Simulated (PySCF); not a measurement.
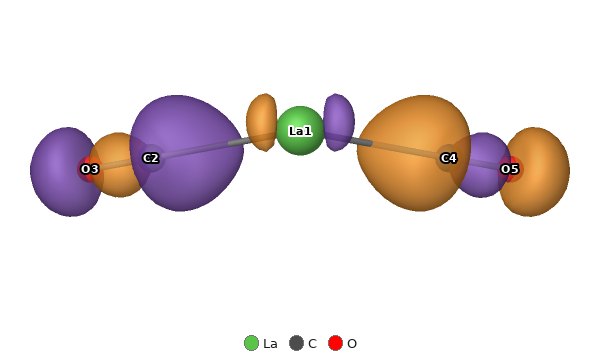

*C$_{2}$LaO$_{2}$ (charge +3). One frontier orbital at ±0.15 Å⁻³ᐟ² (orange and purple are the two phases), seen from one side.*

Core potentials replace the inner electrons of La.

These are results of RKS BP86, La lcecp-1-SVP with ECP46, C def2-SVP, O def2-SVP; non-relativistic Hamiltonian with scalar-relativistic core potentials where named; density fitting (PySCF 2.14.0), not measurements.

```yaml
atoms:
  - { symbol: La, position_ang: [0.0088, 1.2287, 0.0000] }
  - { symbol: C, position_ang: [-0.0016, -0.2184, 2.3613] }
  - { symbol: O, position_ang: [-0.0057, -0.7953, 3.3302] }
  - { symbol: C, position_ang: [-0.0016, -0.2184, -2.3613] }
  - { symbol: O, position_ang: [-0.0057, -0.7953, -3.3302] }
```

### Which orbital is it: HOMO or LUMO?

The HOMO, at −25.20 eV. Its weight (Hirshfeld) is mainly on C2 (about 25 %), C4 (about 25 %), O3 (about 20 %), O5 (about 20 %) and La1 (about 15 %); it is symmetric in the molecular plane (an in-plane orbital: σ, lone-pair or in-plane π type).

The PySCF run behind this (5 atoms in its input) took 7.2 s of wall time on 2 threads of Arm Neoverse V1. The host was shared, so the time is rough.
